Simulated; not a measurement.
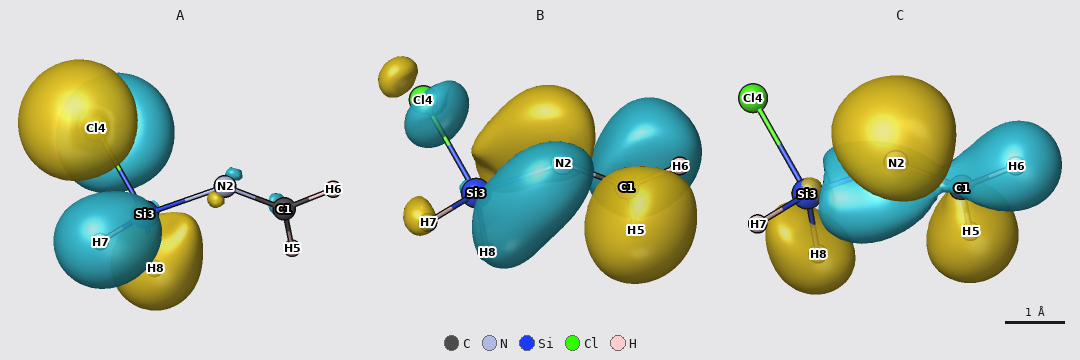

CH4ClNSi (SMILES C=N[SiH2]Cl). Three frontier orbitals at ±0.1 Å⁻³ᐟ² (yellow and cyan are the two phases), in no order.

Computed with RKS PBE0-D4/def2-SVP.

```csv
atom,x (Å),y (Å),z (Å)
C,-0.8017,1.3119,-0.1705
N,0.0175,0.6793,0.5529
Si,0.6892,-0.8752,0.1220
Cl,0.1046,-2.2369,1.5544
H,-1.1882,0.9545,-1.1507
H,-1.1902,2.2957,0.1531
H,2.1702,-0.7684,0.1440
H,0.1986,-1.3609,-1.2053
```

**Which picture is the HOMO−1, the HOMO and the LUMO?**

A is the HOMO−1 (−8.78 eV). By Hirshfeld shares it lies mainly on Cl4 (about 65 %), Si3 (about 15 %), H7 (about 10 %) and H8 (about 10 %). C is the HOMO (−7.41 eV). It lies mainly on N2 (about 60 %), C1 (about 10 %), Si3 (about 10 %), H5 (about 10 %) and H6 (about 5 %). B is the LUMO (−1.22 eV). By Hirshfeld shares it lies mainly on C1 (about 45 %), N2 (about 30 %) and Si3 (about 10 %); π-antibonding (π*) across C1–N2.

**What is the HOMO–LUMO gap?**

6.19 eV between the orbital energies.

Run time: the PBE0-D4/def2-SVP relaxation behind this (8 atoms in its input) took 43 s on one thread of Arm Neoverse V1, with a peak memory of 0.16 GiB. The host was shared with other jobs. The program was a development build.
